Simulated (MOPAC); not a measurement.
## C2F2N2Sn: frequency calculation (part 1 of 2)

System: C2F2N2Sn, SMILES N#[C][Sn]([F])([F])[C]#N.
Method: PM6-DH+, closed shell, dispersion DH+ (MOPAC 23.2.5).

The geometry was optimised with PM6-DH+.

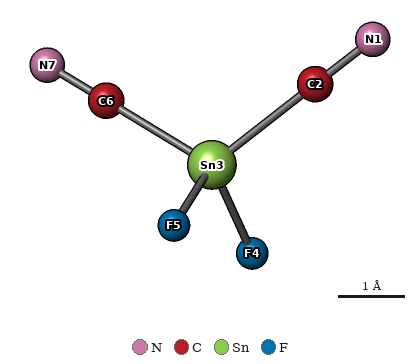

*The input geometry (ball-and-stick view, seen at a tilt; atoms are numbered from 1 in the order of the input). Sticks mark near contacts.*

Bond lengths as drawn: C–N 1.15 Å, C–Sn 2.06 Å and F–Sn 1.96 Å.

Summary

```json
{"quantity": "outcome", "value": "converged"}
{"quantity": "heat of formation", "value": "−46.78 kcal/mol"}
{"quantity": "basis functions", "value": "28"}
{"quantity": "zero-point energy", "value": "0.020588 hartree"}
{"quantity": "wavenumbers, lowest and highest", "value": "77 and 2341 cm⁻¹"}
{"quantity": "hardware", "value": "1 thread of Intel Xeon @ 2.50GHz (Skylake/Cascade Lake), 64 GiB of memory available, shared host"}
{"quantity": "peak memory", "value": "0.094 GiB"}
```

MOPAC's energies along a path are heats of formation.

The input (job.mop)
```
CHARGE=0 FORCE THERMO(200,600,200) PM6-DH+ AUX(PRECISION=6) T=10M THREADS=1
C2F2N2Sn charge 0

N     -1.446226 1     0.459285 1     2.542118 1
C     -0.872018 1     0.436022 1     1.546939 1
Sn     0.162389 1     0.401301 1    -0.239593 1
F     -0.848599 1     1.417726 1    -1.574197 1
F      1.883070 1     1.302631 1     0.012634 1
C      0.508768 1    -1.497046 1    -0.973852 1
N      0.703485 1    -2.552155 1    -1.385469 1
```

Launch command:
```bash
mopac job.mop
```

Log
```
MOPAC v23.2.5
PM6-DH+ CALCULATION RESULTS

 *  PM6-DH+    - CORRECT DISPERSION AND HYDROGEN BOND TERMS USING PM6-DH+
 *
 *
 *
 *                 CHARGE ON SYSTEM = 0
 *
 *
 *
 *  FORCE      - FORCE CALCULATION SPECIFIED
 *  THREADS=1  - MULTI-THREADING NOT USED
 *  AUX        - OUTPUT AUXILIARY INFORMATION
 *  THERMO     - THERMODYNAMIC QUANTITIES TO BE CALCULATED
CHARGE=0 FORCE THERMO(200,600,200) PM6-DH+ AUX(PRECISION=6) T=10M THREADS=1
 C2F2N2Sn charge 0

   ATOM   CHEMICAL          X               Y               Z
  NUMBER   SYMBOL      (ANGSTROMS)     (ANGSTROMS)     (ANGSTROMS)

     1       N         -1.44622600  *   0.45928500  *   2.54211800  *
     2       C         -0.87201800  *   0.43602200  *   1.54693900  *
     3      Sn          0.16238900  *   0.40130100  *  -0.23959300  *
     4       F         -0.84859900  *   1.41772600  *  -1.57419700  *
     5       F          1.88307000  *   1.30263100  *   0.01263400  *
     6       C          0.50876800  *  -1.49704600  *  -0.97385200  *
     7       N          0.70348500  *  -2.55215500  *  -1.38546900  *

          CARTESIAN COORDINATES

    NO.       ATOM           X           Y           Z

     1         N         -1.4462      0.4593      2.5421
     2         C         -0.8720      0.4360      1.5469
     3        Sn          0.1624      0.4013     -0.2396
     4         F         -0.8486      1.4177     -1.5742
     5         F          1.8831      1.3026      0.0126
     6         C          0.5088     -1.4970     -0.9739
     7         N          0.7035     -2.5522     -1.3855

 "Third-Generation Hydrogen-Bonding Corrections for Semiempirical QM Methods and Force Fields"

           Empirical Formula: C2 N2 Sn F2  =     7 atoms

      MOLECULAR POINT GROUP   :   C2v

      RHF CALCULATION, NO. OF DOUBLY OCCUPIED LEVELS = 18

          *********************************************
          *                                           *
          *                 WARNING                   *
          *                                           *
          *********************************************

          Dispersion parameters missing for Tin

          *********************************************
          *                                           *
          *              END OF WARNING               *
          *                                           *
          *********************************************

          HEAT OF FORMATION =     -46.784784 KCALS/MOLE

          CARTESIAN COORDINATE DERIVATIVES

   NUMBER  ATOM         X            Y            Z

     1       N     -0.011878     0.021137     0.058009
     2       C      0.010390    -0.034785    -0.068321
     3      Sn     -0.003577    -0.004313    -0.024345
     4       F      0.008240    -0.007797     0.014588
     5       F     -0.000653     0.017782     0.023227
     6       C      0.024016    -0.023717     0.004077
     7       N     -0.026535     0.031699    -0.007225

 DIPOLE           X         Y         Z       TOTAL
 POINT-CHG.    -0.584    -0.843     0.329     1.077
 HYBRID         0.286     0.412    -0.164     0.528
 SUM           -0.298    -0.431     0.165     0.549

          GRADIENT NORM =   0.12115

          MOLECULAR WEIGHT =  208.72

          ROTATIONAL CONSTANTS IN CM(-1)

          A =    0.06567883   B =    0.04545185   C =    0.03851402

           PRINCIPAL MOMENTS OF INERTIA IN UNITS OF 10**(-40)*GRAM-CM**2

          A =      426.2066   B =      615.8770   C =      726.8197

          ORIENTATION OF MOLECULE IN FORCE CALCULATION

    NO.       ATOM         X         Y         Z

     1          N      -3.1309    0.1119   -0.0477
     2          C      -1.9817    0.1119   -0.0477
     3         Sn       0.0829    0.1196   -0.0477
     4          F       0.7129    0.4401   -1.8744
     5          F       0.7060    1.6076    1.0633
     6          C       0.9303   -1.6294    0.6492
     7          N       1.4054   -2.6014    1.0366

    FIRST DERIVATIVES WILL BE USED IN THE CALCULATION OF SECOND DERIVATIVES

          ESTIMATED TIME TO COMPLETE CALCULATION =        0.33 SECONDS

    FOR POINT-GROUP C2v  THERE ARE   4 UNIQUE SYMMETRY FUNCTIONS.

 STEP:   1 TIME =     0.00 SECS, INTEGRAL =      0.00 TIME LEFT:    599.99
 STEP:   2 TIME =     0.00 SECS, INTEGRAL =      0.01 TIME LEFT:    599.98
 STEP:   3 TIME =     0.00 SECS, INTEGRAL =      0.01 TIME LEFT:    599.98
 STEP:   4 TIME =     0.00 SECS, INTEGRAL =      0.02 TIME LEFT:    599.98
 STEP:   5 TIME =     0.00 SECS, INTEGRAL =      0.02 TIME LEFT:    599.97
 STEP:   6 TIME =     0.01 SECS, INTEGRAL =      0.03 TIME LEFT:    599.96
 STEP:   7 TIME =     0.00 SECS, INTEGRAL =      0.03 TIME LEFT:    599.96
 STEP:   8 TIME =     0.00 SECS, INTEGRAL =      0.04 TIME LEFT:    599.96
 STEP:   9 TIME =     0.00 SECS, INTEGRAL =      0.04 TIME LEFT:    599.95
 STEP:  10 TIME =     0.01 SECS, INTEGRAL =      0.05 TIME LEFT:    599.95
 STEP:  11 TIME =     0.01 SECS, INTEGRAL =      0.05 TIME LEFT:    599.94
 STEP:  12 TIME =     0.00 SECS, INTEGRAL =      0.06 TIME LEFT:    599.93
 STEP:  13                       INTEGRAL =      0.06 TIME LEFT:    599.93
 STEP:  14                       INTEGRAL =      0.06 TIME LEFT:    599.93
 STEP:  15                       INTEGRAL =      0.06 TIME LEFT:    599.93
 STEP:  16                       INTEGRAL =      0.06 TIME LEFT:    599.93
 STEP:  17                       INTEGRAL =      0.06 TIME LEFT:    599.93
 STEP:  18                       INTEGRAL =      0.06 TIME LEFT:    599.93
 STEP:  19                       INTEGRAL =      0.06 TIME LEFT:    599.93
 STEP:  20                       INTEGRAL =      0.06 TIME LEFT:    599.93
 STEP:  21                       INTEGRAL =      0.06 TIME LEFT:    599.93

(To convert to Hartree/Bohr^2, multiply by (10^(-21) x N x a0^2)/(4.184 x 627.51) =  0.0642)

           FORCE MATRIX IN MILLIDYNES/ANGSTROM

                  N  1       C  2      Sn  3       F  4       F  5       C  6
 ------------------------------------------------------------------------------
     N    1  20.640226
     C    2  20.135699  22.326073
    Sn    3   0.564685   2.146591   8.102809
     F    4   0.022810   0.129694   3.570462   3.722725
     F    5   0.022825   0.130321   3.568891   0.103442   3.722725
     C    6   0.030497   0.157137   2.146892   0.129904   0.129694  22.326073
     N    7   0.009628   0.030284   0.564925   0.023199   0.022810  20.135699

                  N  7
 ------------------
     N    7  20.640226

          HEAT OF FORMATION =     -46.784784 KCALS/MOLE

          ZERO POINT ENERGY      12.919 KCAL/MOL

           NORMAL COORDINATE ANALYSIS (Total motion = 1 Angstrom)

   Root No.       1         2         3         4         5         6         7         8

                 1 A1      1 A2      1 B1      1 B2      2 A1      2 B2      2 A2      2 B1

                  76.5     100.8     102.0     139.5     145.6     389.6     396.9     425.2

           1   -0.0240    0.0001    0.0001   -0.0631    0.0426    0.0283    0.0001    0.0001
           2    0.2574   -0.0638   -0.0834   -0.1161   -0.0516   -0.1425   -0.0574   -0.0513
           3   -0.1025   -0.1607   -0.2093    0.0460    0.0204    0.0568   -0.1442   -0.1289
           4   -0.0239    0.0000    0.0000   -0.0628    0.0424    0.0273   -0.0001   -0.0001
           5    0.1125   -0.0238   -0.0205   -0.0033    0.0155    0.2840    0.1180    0.1152
           6   -0.0448   -0.0601   -0.0513    0.0012   -0.0062   -0.1131    0.2964    0.2891
           7   -0.0253    0.0000   -0.0000   -0.0640    0.0421    0.0112   -0.0000    0.0000
           8   -0.0365   -0.0000    0.0296    0.0383    0.0608   -0.0067    0.0000   -0.0099
           9    0.0145    0.0000    0.0744   -0.0153   -0.0242    0.0027   -0.0000   -0.0248
          10   -0.0391   -0.2206   -0.0934    0.2180   -0.1346   -0.0256    0.0216    0.0190
          11   -0.0640    0.1319   -0.1529   -0.1303   -0.2831    0.0153   -0.0129    0.0232
          12    0.0038   -0.0526    0.0081    0.0520   -0.1452   -0.0061    0.0052   -0.0212
          13   -0.0391    0.2207    0.0934    0.2178   -0.1350   -0.0255   -0.0216   -0.0189
          14   -0.0490   -0.1320    0.1167   -0.1303   -0.1058    0.0153    0.0129   -0.0314
          15    0.0411    0.0527   -0.0992    0.0520    0.3000   -0.0061   -0.0052    0.0006
          16    0.1202   -0.0001    0.0001   -0.0228   -0.0023   -0.2670    0.0001   -0.0001
          17    0.0264    0.0239   -0.0204    0.0545    0.0423   -0.1406   -0.1181    0.1151
          18   -0.0104    0.0601   -0.0514   -0.0216   -0.0168    0.0559   -0.2964    0.2891
          19    0.2622   -0.0002    0.0002    0.0876   -0.0682    0.1514   -0.0000    0.0000
          20    0.0863    0.0639   -0.0833    0.1014    0.0148    0.0350    0.0574   -0.0513
          21   -0.0341    0.1607   -0.2093   -0.0402   -0.0058   -0.0139    0.1442   -0.1289

   Root No.       9        10        11        12        13        14        15

                 3 A1      4 A1      3 B2      5 A1      3 B1      4 B2      6 A1

                 429.5     442.4     468.2     611.7     627.7    2340.5    2340.9

           1   -0.1146    0.1963    0.2342   -0.0233   -0.0000   -0.2246   -0.2246
           2   -0.1203   -0.0518    0.0104    0.0053   -0.0032   -0.0001   -0.0000
           3    0.0478    0.0209   -0.0040   -0.0016   -0.0077   -0.0001   -0.0001
           4   -0.1091    0.1863    0.2206   -0.0211   -0.0000    0.2742    0.2744
           5    0.2800    0.1174   -0.0184   -0.0074    0.0047    0.0003   -0.0002
           6   -0.1116   -0.0466    0.0075    0.0032    0.0120    0.0000    0.0002
           7   -0.0005   -0.0259   -0.0716    0.0453    0.0000   -0.0017   -0.0007
           8   -0.0007   -0.0374    0.0429    0.0653   -0.0407    0.0010   -0.0010
           9    0.0003    0.0149   -0.0171   -0.0260   -0.1022   -0.0004    0.0004
          10    0.0033   -0.0138    0.0012   -0.1325   -0.1361   -0.0002   -0.0001
          11    0.0050   -0.0052   -0.0008   -0.0682   -0.0696    0.0001   -0.0001
          12   -0.0009    0.0444    0.0003    0.3837    0.3952   -0.0000    0.0003
          13    0.0032   -0.0136    0.0013   -0.1317    0.1357   -0.0001   -0.0001
          14    0.0043   -0.0343   -0.0008   -0.3131    0.3224    0.0001   -0.0003
          15   -0.0028   -0.0289    0.0003   -0.2325    0.2392   -0.0000   -0.0001
          16    0.3196    0.0379    0.1093    0.0015    0.0001    0.1132   -0.1138
          17    0.0237    0.2062   -0.1789   -0.0209    0.0048   -0.2320    0.2320
          18   -0.0092   -0.0821    0.0713    0.0084    0.0120    0.0924   -0.0925
          19   -0.0705   -0.1320    0.0867    0.0147    0.0001   -0.0929    0.0929
          20   -0.1467    0.1446   -0.2023   -0.0175   -0.0031    0.1900   -0.1899
          21    0.0584   -0.0576    0.0806    0.0071   -0.0078   -0.0757    0.0757

           MASS-WEIGHTED COORDINATE ANALYSIS (NORMAL COORDINATES)

   Root No.       1         2         3         4         5         6         7         8

                 1 A1      1 A2      1 B1      1 B2      2 A1      2 B2      2 A2      2 B1

                  76.5     100.8     102.0     139.5     145.6     389.6     396.9     425.2

           1   -0.0518    0.0002    0.0002   -0.1199    0.0684    0.0612    0.0001    0.0001
           2    0.5556   -0.1267   -0.1674   -0.2205   -0.0828   -0.3080   -0.1212   -0.1109
           3   -0.2213   -0.3191   -0.4200    0.0874    0.0328    0.1227   -0.3043   -0.2785
           4   -0.0479    0.0001    0.0000   -0.1105    0.0630    0.0545   -0.0003   -0.0003
           5    0.2250   -0.0438   -0.0381   -0.0058    0.0230    0.5682    0.2307    0.2304
           6   -0.0896   -0.1105   -0.0954    0.0021   -0.0093   -0.2262    0.5793    0.5783
           7   -0.1591    0.0000   -0.0002   -0.3537    0.1967    0.0706   -0.0000    0.0001
           8   -0.2295   -0.0000    0.1730    0.2116    0.2837   -0.0422    0.0000   -0.0621
           9    0.0913    0.0000    0.4344   -0.0844   -0.1129    0.0168   -0.0000   -0.1559
          10   -0.0984   -0.5099   -0.2183    0.4822   -0.2516   -0.0643    0.0531    0.0477
          11   -0.1608    0.3050   -0.3573   -0.2883   -0.5290    0.0384   -0.0318    0.0585
          12    0.0094   -0.1217    0.0189    0.1151   -0.2713   -0.0154    0.0127   -0.0533
          13   -0.0984    0.5102    0.2183    0.4818   -0.2522   -0.0642   -0.0531   -0.0477
          14   -0.1231   -0.3052    0.2726   -0.2882   -0.1977    0.0385    0.0318   -0.0791
          15    0.1033    0.1218   -0.2317    0.1151    0.5606   -0.0154   -0.0127    0.0015
          16    0.2403   -0.0002    0.0001   -0.0401   -0.0034   -0.5342    0.0003   -0.0003
          17    0.0527    0.0439   -0.0380    0.0959    0.0629   -0.2812   -0.2307    0.2303
          18   -0.0207    0.1104   -0.0955   -0.0381   -0.0250    0.1118   -0.5793    0.5784
          19    0.5659   -0.0005    0.0003    0.1663   -0.1094    0.3271   -0.0001    0.0001
          20    0.1862    0.1269   -0.1672    0.1927    0.0237    0.0757    0.1212   -0.1109
          21   -0.0736    0.3190   -0.4201   -0.0764   -0.0094   -0.0300    0.3043   -0.2784

   Root No.       9        10        11        12        13        14        15

                 3 A1      4 A1      3 B2      5 A1      3 B1      4 B2      6 A1

                 429.5     442.4     468.2     611.7     627.7    2340.5    2340.9
```

The MOPAC run behind this (7 atoms in its input) took 0.14 s of wall time on one thread of Intel Xeon Platinum 8259CL (Skylake/Cascade Lake). The machine was shared with other jobs.
